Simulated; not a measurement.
# Geometry relaxation of GaH$_{3}$O

GaH$_{3}$O, computed with RKS BLYP-D4/def2-SVP.

The input holds or restrains some coordinates. It belongs to a series of runs on one base structure; here: pulled along the bonds that form and break, towards end B. Figures and captions count atoms from 1; the log counts them from 0 in places.

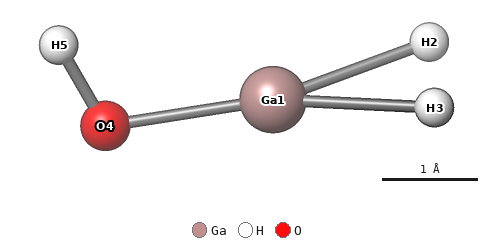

**Figure 1.** The starting structure (ball-and-stick view, seen at a tilt; atoms are numbered from 1 in the order of the input). Sticks mark near contacts. Bond lengths as drawn: Ga–H 1.77 Å, Ga–O 1.79 Å and H–O 1.01 Å.

Input
```yaml
crystal:
  periodic: [false, false, false]
  atoms:
    - { symbol: Ga, position_ang: [0.0, 0.0, 0.0] }
    - { symbol: H, position_ang: [1.2166, 0.0, 1.2856] }
    - { symbol: H, position_ang: [1.7216, 0.0, 0.4109] }
    - { symbol: O, position_ang: [-1.5501, 0.0, -0.895] }
    - { symbol: H, position_ang: [-2.0598, -0.8467, -0.6865] }
basis:
  gaussian: { orbitals: def2-SVP }
hamiltonian:
  xc: blyp
  dispersion: d4
relax:
  f_tol: 0.15
  max_steps: 25
  restrain:
    - { distance: [1, 2], at: 0.66, k: 30.0 }
    - { distance: [0, 1], at: 2.77, k: 30.0 }
    - { distance: [0, 2], at: 2.77, k: 30.0 }
```

Launch command:
```bash
dft run input.yaml --threads 1 --pin off --max-ram 2048MiB --backend cpu --events-out ev --progress --plain --runs-dir out
```

The program's output
```
The last accepted step is kept in [file] (removed where the run ends without a failure and the disk answers)
Engine: dft, x86_64-unknown-linux-gnu
Functional definition: BLYP
  parameter beta = 0.0042
  parameter a = 0.04918
  parameter b = 0.132
  parameter c = 0.2533
  parameter d = 0.349
  exchange = b88_x(beta = beta)
  correlation = lyp_c(a = a, b = b, c = c, d = d)
672 factors; their error is unknown
mean field evaluation 1: about -54453.8506 eV, gradient 7.0e1 eV
mean field evaluation 2: about -54297.7122 eV, gradient 1.9e2 eV
mean field evaluation 4: about -54453.0188 eV, gradient 5.6e1 eV
mean field evaluation 8: about -54462.7690 eV, gradient 3.1e0 eV
mean field evaluation 16: about -54462.8656 eV, gradient 1.7e-1 eV
mean field evaluation 32: about -54462.8118 eV, gradient 2.1e0 eV
mean field -54462.83580944 eV, -2001.4722997608 hartree, gradient 6.0e-5 eV, S^2 0.000000; 1 other end points of the search recorded, 0 dependent functions left out
the calculation of the forces begins
reference -54462.83608142 eV, -2001.4723097559 hartree; 21, 21 occupied and 40, 40 virtual orbitals, 672 factors
relax step   1: F+E_penalty+E_count = -54462.95363183 eV  Δ(F+E_penalty+E_count) = +0.000e0 eV  max|allowed force component| = 5.658e0 eV/Å  E_restraint = 31.83908563 eV  max|allowed force component, restraints' pulls added| = 5.384e1 eV/Å  Δτ_max = 0.0000 Å  (58 SCF iters, accepted)
  distance H 1 - H 2 = 1.0100 Å
  distance Ga 0 - H 1 = 1.7700 Å
  distance Ga 0 - H 2 = 1.7700 Å
these checks for a lower state are left out or cut short: starts, cluster_reference, orbital_swaps, neighbouring_geometries, increment
672 factors; their error is unknown
mean field -54464.29149634 eV, -2001.5257952679 hartree, gradient 1.6e-5 eV, S^2 0.000000; 0 other end points of the search recorded, 0 dependent functions left out
[... from here on the field's lines of each further geometry are left out, up to the last ...]
relax step   2: F+E_penalty+E_count = -54464.46282704 eV  Δ(F+E_penalty+E_count) = -1.509e0 eV  max|allowed force component| = 6.255e0 eV/Å  E_restraint = 15.87711069 eV  max|allowed force component, restraints' pulls added| = 3.258e1 eV/Å  Δτ_max = 0.1955 Å  (33 SCF iters, accepted)
relax step   3: F+E_penalty+E_count = -54465.04021358 eV  Δ(F+E_penalty+E_count) = -5.774e-1 eV  max|allowed force component| = 9.779e0 eV/Å  E_restraint = 4.17814892 eV  max|allowed force component, restraints' pulls added| = 1.178e1 eV/Å  Δτ_max = 0.1950 Å  (30 SCF iters, accepted)
relax step   4: F+E_penalty+E_count = -54466.29741592 eV  Δ(F+E_penalty+E_count) = -1.257e0 eV  max|allowed force component| = 4.412e0 eV/Å  E_restraint = 0.36571937 eV  max|allowed force component, restraints' pulls added| = 4.217e0 eV/Å  Δτ_max = 0.1950 Å  (32 SCF iters, accepted)
relax step   5: F+E_penalty+E_count = -54466.84489090 eV  Δ(F+E_penalty+E_count) = -5.475e-1 eV  max|allowed force component| = 1.976e0 eV/Å  E_restraint = 0.06478228 eV  max|allowed force component, restraints' pulls added| = 1.976e0 eV/Å  Δτ_max = 0.1940 Å  (30 SCF iters, accepted)
relax step   6: F+E_penalty+E_count = -54466.91684679 eV  Δ(F+E_penalty+E_count) = -7.196e-2 eV  max|allowed force component| = 1.353e0 eV/Å  E_restraint = 0.06551815 eV  max|allowed force component, restraints' pulls added| = 1.139e0 eV/Å  Δτ_max = 0.1999 Å  (31 SCF iters, accepted)
relax step   7: F+E_penalty+E_count = -54466.99130485 eV  Δ(F+E_penalty+E_count) = -7.446e-2 eV  max|allowed force component| = 1.607e0 eV/Å  E_restraint = 0.05737186 eV  max|allowed force component, restraints' pulls added| = 4.934e-1 eV/Å  Δτ_max = 0.1950 Å  (31 SCF iters, accepted)
relax step   8: F+E_penalty+E_count = -54467.04967910 eV  Δ(F+E_penalty+E_count) = -5.837e-2 eV  max|allowed force component| = 1.699e0 eV/Å  E_restraint = 0.05427236 eV  max|allowed force component, restraints' pulls added| = 4.559e-1 eV/Å  Δτ_max = 0.2000 Å  (32 SCF iters, accepted)
relax step   9: F+E_penalty+E_count = -54467.09726294 eV  Δ(F+E_penalty+E_count) = -4.758e-2 eV  max|allowed force component| = 1.608e0 eV/Å  E_restraint = 0.05247817 eV  max|allowed force component, restraints' pulls added| = 3.829e-1 eV/Å  Δτ_max = 0.1999 Å  (32 SCF iters, accepted)
relax step  10: F+E_penalty+E_count = -54467.13476347 eV  Δ(F+E_penalty+E_count) = -3.750e-2 eV  max|allowed force component| = 1.430e0 eV/Å  E_restraint = 0.07946834 eV  max|allowed force component, restraints' pulls added| = 7.647e-1 eV/Å  Δτ_max = 0.2000 Å  (31 SCF iters, accepted)
relax step  11: F+E_penalty+E_count = -54467.16648351 eV  Δ(F+E_penalty+E_count) = -3.172e-2 eV  max|allowed force component| = 1.446e0 eV/Å  E_restraint = 0.05930590 eV  max|allowed force component, restraints' pulls added| = 2.236e-1 eV/Å  Δτ_max = 0.2000 Å  (27 SCF iters, accepted)
relax step  12: F+E_penalty+E_count = -54467.17841872 eV  Δ(F+E_penalty+E_count) = -1.194e-2 eV  max|allowed force component| = 1.484e0 eV/Å  E_restraint = 0.05454492 eV  max|allowed force component, restraints' pulls added| = 1.428e-1 eV/Å  Δτ_max = 0.2000 Å  (27 SCF iters, accepted)
relax step  13: F+E_penalty+E_count = -54467.19232814 eV  Δ(F+E_penalty+E_count) = -1.391e-2 eV  max|allowed force component| = 1.404e0 eV/Å  E_restraint = 0.06599370 eV  max|allowed force component, restraints' pulls added| = 5.495e-1 eV/Å  Δτ_max = 0.1951 Å  (27 SCF iters, accepted)
relax step  14: F+E_penalty+E_count = -54467.19866612 eV  Δ(F+E_penalty+E_count) = -6.338e-3 eV  max|allowed force component| = 1.203e0 eV/Å  E_restraint = 0.06361755 eV  max|allowed force component, restraints' pulls added| = 3.382e-1 eV/Å  Δτ_max = 0.0484 Å  (27 SCF iters, accepted)
relax step  15: F+E_penalty+E_count = -54467.20628198 eV  Δ(F+E_penalty+E_count) = -7.616e-3 eV  max|allowed force component| = 1.466e0 eV/Å  E_restraint = 0.05646498 eV  max|allowed force component, restraints' pulls added| = 1.120e-1 eV/Å  Δτ_max = 0.1995 Å  (30 SCF iters, accepted)
relax step  16: F+E_penalty+E_count = -54467.24002462 eV  Δ(F+E_penalty+E_count) = -3.374e-2 eV  max|allowed force component| = 7.762e-1 eV/Å  E_restraint = 0.28364138 eV  max|allowed force component, restraints' pulls added| = 4.296e0 eV/Å  Δτ_max = 0.1964 Å  (29 SCF iters, rejected (line search))
relax step  17: F+E_penalty+E_count = -54467.20717742 eV  Δ(F+E_penalty+E_count) = -8.954e-4 eV  max|allowed force component| = 1.524e0 eV/Å  E_restraint = 0.05475498 eV  max|allowed force component, restraints' pulls added| = 5.366e-2 eV/Å  Δτ_max = 0.0414 Å  (27 SCF iters, accepted)
relax step  18: F+E_penalty+E_count = -54467.23276717 eV  Δ(F+E_penalty+E_count) = -2.559e-2 eV  max|allowed force component| = 1.083e0 eV/Å  E_restraint = 0.08159737 eV  max|allowed force component, restraints' pulls added| = 8.565e-1 eV/Å  Δτ_max = 0.0956 Å  (26 SCF iters, rejected (line search))
relax step  19: F+E_penalty+E_count = -54467.21691195 eV  Δ(F+E_penalty+E_count) = -9.735e-3 eV  max|allowed force component| = 1.408e0 eV/Å  E_restraint = 0.06186466 eV  max|allowed force component, restraints' pulls added| = 2.703e-1 eV/Å  Δτ_max = 0.0465 Å  (26 SCF iters, accepted)
the calculation of the forces begins
reference -54467.08042496 eV, -2001.6282865042 hartree; 21, 21 occupied and 40, 40 virtual orbitals, 672 factors
relax step  20: F+E_penalty+E_count = -54467.21704973 eV  Δ(F+E_penalty+E_count) = -1.378e-4 eV  max|allowed force component| = 1.495e0 eV/Å  E_restraint = 0.05759213 eV  max|allowed force component, restraints' pulls added| = 1.377e-1 eV/Å  Δτ_max = 0.0500 Å  (26 SCF iters, accepted)
  distance H 1 - H 2 = 0.7217 Å
  distance Ga 0 - H 1 = 2.7728 Å
  distance Ga 0 - H 2 = 2.7745 Å
672 factors; their error is unknown
mean field evaluation 192: about -54467.0802 eV, gradient 7.4e-5 eV
```

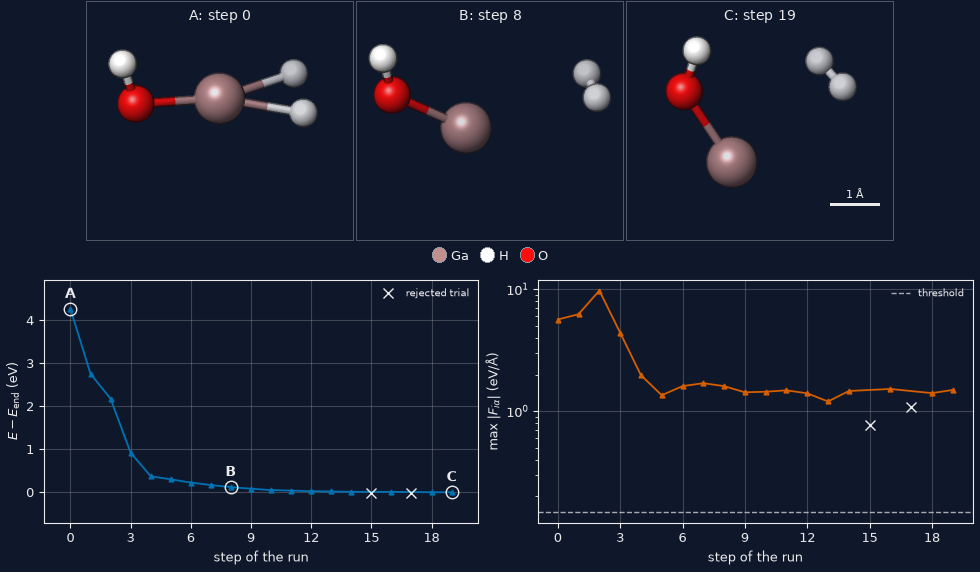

**Figure 2.** Frames of the restrained relaxation (ball-and-stick view, seen at a tilt) above the curves, on which the letters mark them (the first geometry is step 0 here and step 1 in the log).

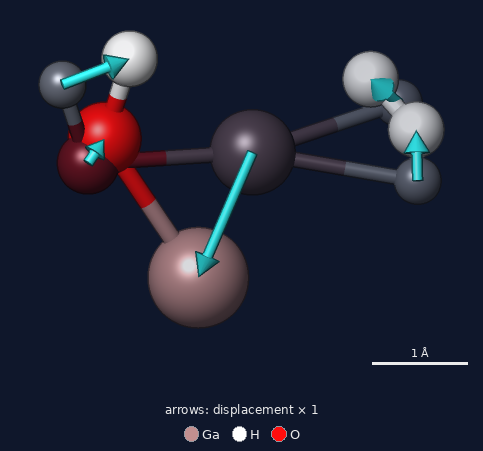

**Figure 3.** Start (faint) and end (solid) with the displacements as teal arrows, at true length (ball-and-stick view, seen at a tilt). The two geometries are laid on each other by the best rigid fit. The largest move after the best rigid fit is that of Ga1, 1.44 Å. Largest moves by element: Ga 1.44 Å, H 0.77 Å, O 0.32 Å. Distances before and after: Ga1–H2 1.770 → 2.773 Å, H2–H3 1.010 → 0.722 Å, Ga1–O4 1.790 → 1.835 Å, O4–H5 1.010 → 0.975 Å. New bonds form: H2–H3 (1.01 → 0.72 Å). Bonds break: Ga1–H2 (1.77 → 2.77 Å), Ga1–H3 (1.77 → 2.77 Å). Among the angles that change: Ga1–O4–H5 109.5° → 131.3°. Over 19 geometry steps the energy falls by 4.263 eV. The largest force component goes from 5.7 to 1.5 eV/Å. The line search rejected the trial steps at points 15, 17 (counted from 0) and went back. (Atoms are counted from 1 in the order of the input.)

```
mean field -54467.08016102 eV, -2001.6282768045 hartree, gradient 1.8e-5 eV, S^2 0.000000; 1 other end points of the search recorded, 0 dependent functions left out
the calculation of the forces begins
reference -54467.08042496 eV, -2001.6282865042 hartree; 21, 21 occupied and 40, 40 virtual orbitals, 672 factors
Total energy: -54467.21731367 eV, -2001.6333170716 hartree
Atom 0 at    -0.263429     1.119505    -0.875523 Å, force    -0.119479     0.107352    -0.140261 eV/Å
Atom 1 at     0.954185    -0.471488     1.041453 Å, force    -1.374199    -0.722609     0.701492 eV/Å
Atom 2 at     1.556172    -0.194237     0.755717 Å, force     1.495473     0.612127    -0.571359 eV/Å
Atom 3 at    -1.508567    -0.188601    -0.552213 Å, force     0.005736    -0.006066     0.005525 eV/Å
Atom 4 at    -1.410062    -1.111878    -0.254434 Å, force    -0.007531     0.009196     0.004602 eV/Å
Dipole moment:     0.244855    -0.228432     0.126645 e Å
```

Trajectory as extended XYZ (Å, eV, eV/Å), 19 of the 20 frames kept, from step=1 to step=20
```
5
Properties=species:S:1:pos:R:3:forces:R:3 step=1 energy=-54462.95363
Ga    0.0000    0.0000    0.0000   -4.0350   0.4631  -3.0591
H     1.2166    0.0000    1.2856    5.6301  -0.0257  -1.5317
H     1.7216    0.0000    0.4109    0.8209  -0.1053   5.6576
O    -1.5501    0.0000   -0.8950   -2.5655  -1.1734  -0.5988
H    -2.0598   -0.8467   -0.6865    0.1495   0.8413  -0.4680
5
Properties=species:S:1:pos:R:3:forces:R:3 step=2 energy=-54464.46283
Ga   -0.1675    0.0032   -0.1008    2.8508   0.4862   1.2837
H     1.3426   -0.0001    1.3172    3.8125  -0.0125  -2.1079
H     1.8092   -0.0006    0.5045    0.0011  -0.0353   4.3784
O    -1.5929   -0.0025   -0.9172   -6.2553  -0.7908  -3.0939
H    -2.0630   -0.8467   -0.6887   -0.4090   0.3524  -0.4603
5
Properties=species:S:1:pos:R:3:forces:R:3 step=3 energy=-54465.04021
Ga   -0.3342    0.0154   -0.2013    9.2912   0.7814   4.9078
H     1.5195   -0.0010    1.3351    1.3998  -0.0068  -0.5165
H     1.9198   -0.0009    0.6512    0.2269  -0.0176   1.4709
O    -1.6930   -0.0075   -0.9734   -9.7791  -0.2220  -5.5162
H    -2.0839   -0.8527   -0.6967   -1.1388  -0.5350  -0.3460
5
Properties=species:S:1:pos:R:3:forces:R:3 step=4 energy=-54466.29742
Ga   -0.3959    0.0709   -0.2657    4.4120   0.8628   2.0584
H     1.6940   -0.0043    1.3901   -0.6006  -0.0142   1.9535
H     2.0545   -0.0051    0.7770    1.3975  -0.0253  -1.4705
O    -1.8646   -0.0236   -1.0644   -4.2167  -0.2527  -2.3009
H    -2.1597   -0.8847   -0.7220   -0.9922  -0.5705  -0.2406
5
Properties=species:S:1:pos:R:3:forces:R:3 step=5 energy=-54466.84489
Ga   -0.3741    0.2464   -0.3456    0.7357   0.6247   0.0714
H     1.7492   -0.0350    1.4420   -0.6295  -0.0340   1.5807
H     2.1362   -0.0389    0.8352    1.1392  -0.0550  -1.2355
O    -1.9780   -0.0530   -1.1153   -1.1391  -1.9759   0.5146
H    -2.2050   -0.9662   -0.7013   -0.1063   1.4403  -0.9312
5
Properties=species:S:1:pos:R:3:forces:R:3 step=6 energy=-54466.91685
Ga   -0.3540    0.0685   -0.2567   -0.2133   0.2696  -0.2940
H     1.8194    0.0114    1.4612   -0.4118  -0.0291   1.3534
H     2.1916    0.0221    0.8378    0.9812   0.0047  -1.0034
O    -1.9868   -0.0300   -1.1203   -0.3353  -1.1388   0.4750
H    -2.3419   -0.9186   -0.8070   -0.0208   0.8936  -0.5311
5
Properties=species:S:1:pos:R:3:forces:R:3 step=7 energy=-54466.99131
Ga   -0.3188    0.2443   -0.3333   -0.5271   0.2436  -0.4554
H     1.7923   -0.0194    1.4609   -0.6680  -0.0341   1.6068
H     2.1824   -0.0232    0.8569    1.1555  -0.0528  -1.2671
O    -1.9900   -0.0869   -1.0868    0.1387  -0.4934   0.3666
H    -2.3376   -0.9615   -0.7827   -0.0991   0.3368  -0.2509
5
Properties=species:S:1:pos:R:3:forces:R:3 step=8 energy=-54467.04968
Ga   -0.2786    0.4269   -0.4042   -0.7991   0.0903  -0.5151
H     1.7470   -0.0367    1.4503   -0.8432   0.0492   1.6989
H     2.1504   -0.0822    0.8603    1.2341  -0.1811  -1.3922
O    -1.9507   -0.1461   -1.0215    0.4559  -0.0106   0.2640
H    -2.3397   -1.0086   -0.7699   -0.0477   0.0523  -0.0556
5
Properties=species:S:1:pos:R:3:forces:R:3 step=9 energy=-54467.09726
Ga   -0.2514    0.6089   -0.4823   -0.7094   0.0235  -0.4141
H     1.6679   -0.0328    1.4218   -0.8360   0.2783   1.6083
H     2.0625   -0.1765    0.8395    1.1404  -0.4369  -1.3407
O    -1.8731   -0.1876   -0.9186    0.3829   0.1226   0.1366
H    -2.2775   -1.0588   -0.7454    0.0221   0.0125   0.0099
5
Properties=species:S:1:pos:R:3:forces:R:3 step=11 energy=-54467.16648
Ga   -0.2747    0.8979   -0.6125   -0.2306   0.1810  -0.2313
H     1.4317   -0.1191    1.3315   -0.8428   0.2984   1.4460
H     1.8349   -0.2841    0.7563    1.0314  -0.4571  -1.2525
O    -1.7029   -0.2270   -0.8326    0.0494   0.0574   0.0015
H    -1.9608   -1.1144   -0.5277   -0.0074  -0.0797   0.0363
5
Properties=species:S:1:pos:R:3:forces:R:3 step=12 energy=-54467.17842
Ga   -0.2848    0.9969   -0.6655   -0.1974   0.1531  -0.2014
H     1.3072   -0.1786    1.2820   -0.9734   0.2364   1.4842
H     1.7351   -0.3094    0.7183    1.1332  -0.3842  -1.3122
O    -1.6348   -0.2355   -0.8030    0.0012  -0.1428   0.0851
H    -1.7944   -1.1201   -0.4168    0.0363   0.1375  -0.0556
5
Properties=species:S:1:pos:R:3:forces:R:3 step=13 energy=-54467.19233
Ga   -0.2969    1.0972   -0.7313   -0.2398   0.0118  -0.1549
H     1.1759   -0.2342    1.2297   -1.0325   0.1733   1.4036
H     1.6295   -0.3402    0.6799    1.1716  -0.3004  -1.2554
O    -1.5561   -0.2422   -0.7414    0.0502  -0.1822   0.1341
H    -1.6240   -1.1273   -0.3220    0.0506   0.2976  -0.1273
5
Properties=species:S:1:pos:R:3:forces:R:3 step=14 energy=-54467.19867
Ga   -0.2817    1.0818   -0.7441   -0.2189   0.0606  -0.1702
H     1.1441   -0.2676    1.2151   -0.9977  -0.0030   1.2025
H     1.6405   -0.3100    0.6884    1.1369  -0.1317  -1.0475
O    -1.5715   -0.2277   -0.7209    0.0579  -0.1513   0.1062
H    -1.6031   -1.1233   -0.3235    0.0218   0.2254  -0.0911
5
Properties=species:S:1:pos:R:3:forces:R:3 step=15 energy=-54467.20628
Ga   -0.2704    1.1104   -0.8368   -0.1327   0.1103  -0.1532
H     1.0058   -0.3797    1.1250   -1.3395  -0.3873   1.0371
H     1.5827   -0.2576    0.7100    1.4658   0.2649  -0.8984
O    -1.5331   -0.1966   -0.5895    0.0077  -0.0159   0.0109
H    -1.4567   -1.1232   -0.2937   -0.0013   0.0279   0.0036
5
Properties=species:S:1:pos:R:3:forces:R:3 step=16 energy=-54467.24002 accepted=F
Ga   -0.2533    1.1138   -0.9070   -0.2311  -0.0168  -0.0916
H     0.9120   -0.5191    1.0231    0.7762   0.3591  -0.2524
H     1.5718   -0.1528    0.7693   -0.6535  -0.4604   0.3795
O    -1.5146   -0.1732   -0.5044    0.1477  -0.1071   0.0128
H    -1.3876   -1.1155   -0.2660   -0.0394   0.2252  -0.0483
5
Properties=species:S:1:pos:R:3:forces:R:3 step=17 energy=-54467.20718
Ga   -0.2710    1.1187   -0.8491   -0.1049   0.1335  -0.1546
H     0.9806   -0.4033    1.1022   -1.3973  -0.4713   0.9841
H     1.5678   -0.2479    0.7153    1.5241   0.3519  -0.8477
O    -1.5187   -0.1955   -0.5776   -0.0184  -0.0272   0.0120
H    -1.4305   -1.1186   -0.2758   -0.0035   0.0131   0.0062
5
Properties=species:S:1:pos:R:3:forces:R:3 step=18 energy=-54467.23277 accepted=F
Ga   -0.2673    1.1322   -0.8751   -0.1352   0.0821  -0.1330
H     0.9343   -0.4663    1.0472   -0.9548  -0.4885   0.5272
H     1.5481   -0.2095    0.7386    1.0829   0.3791  -0.3960
O    -1.4966   -0.1938   -0.5568    0.0123   0.0185  -0.0004
H    -1.3902   -1.1093   -0.2389   -0.0051   0.0088   0.0022
5
Properties=species:S:1:pos:R:3:forces:R:3 step=19 energy=-54467.21691
Ga   -0.2682    1.1242   -0.8615   -0.1297   0.0980  -0.1426
H     0.9599   -0.4350    1.0752   -1.2824  -0.5414   0.7950
H     1.5604   -0.2269    0.7283    1.4077   0.4264  -0.6619
O    -1.5099   -0.1946   -0.5680    0.0075   0.0075   0.0043
H    -1.4139   -1.1144   -0.2590   -0.0031   0.0095   0.0052
5
Properties=species:S:1:pos:R:3:forces:R:3 step=20 energy=-54467.21705
Ga   -0.2634    1.1195   -0.8755   -0.1195   0.1074  -0.1403
H     0.9542   -0.4715    1.0415   -1.3742  -0.7226   0.7015
H     1.5562   -0.1942    0.7557    1.4955   0.6121  -0.5714
O    -1.5086   -0.1886   -0.5522    0.0057  -0.0061   0.0055
H    -1.4101   -1.1119   -0.2544   -0.0075   0.0092   0.0046
```

Summary

- outcome: converged under the restraints of the input
- total energy: −54467.2173 eV
- mean-field energy: −54467.0804 eV
- largest force (length of the vector) at the end, held atoms and coordinates included: 1.714 eV/Å
- hardware: 1 thread of AMD EPYC (Zen 3), 24 GiB of memory available, shared host
- wall time: 17 s
- peak memory: 0.13 GiB
